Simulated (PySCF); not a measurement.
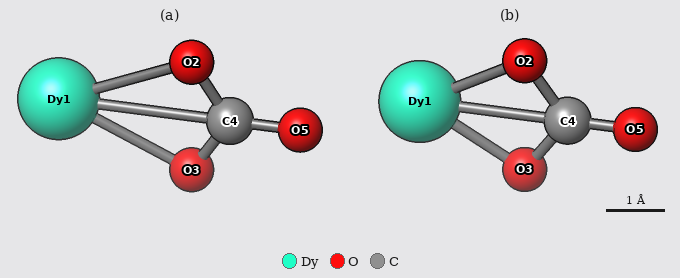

The structure of DyCO$_{3}$ before (left) and after (right) a relaxation, at one scale.

A ball-and-stick model, seen at a tilt.

Theory: PySCF, RKS PBE0, Dy lcecp-0-SVP with ECP56, O def2-SVP, C def2-SVP; non-relativistic Hamiltonian with scalar-relativistic core potentials; density fitting. Settings: symmetry kept (C2v).

**Summarise the run.**

After 7 geometry steps the energy has fallen by 1.646 eV. The largest force component goes from 4.6 to 0.00042 eV/Å. Dy1 moves most after the best rigid fit: 0.38 Å. Largest moves by element: Dy 0.38 Å, O 0.12 Å, C 0.04 Å. Near-neighbour distances that change, for instance: Dy1–O2 2.607 → 2.171 Å, Dy1–C4 3.044 → 2.626 Å, O2–C4 1.293 → 1.348 Å, C4–O5 1.250 → 1.205 Å. Bond angles that change, for instance: O2–Dy1–O3 49.9° → 61.6°, O2–Dy1–C4 25.0° → 30.8°, O2–C4–O3 116.6° → 111.2°. Cost: 19 s on 2 threads of AMD EPYC 7R43 64-Core Processor (Zen 3), on a shared host, peak memory 0.7 GiB.
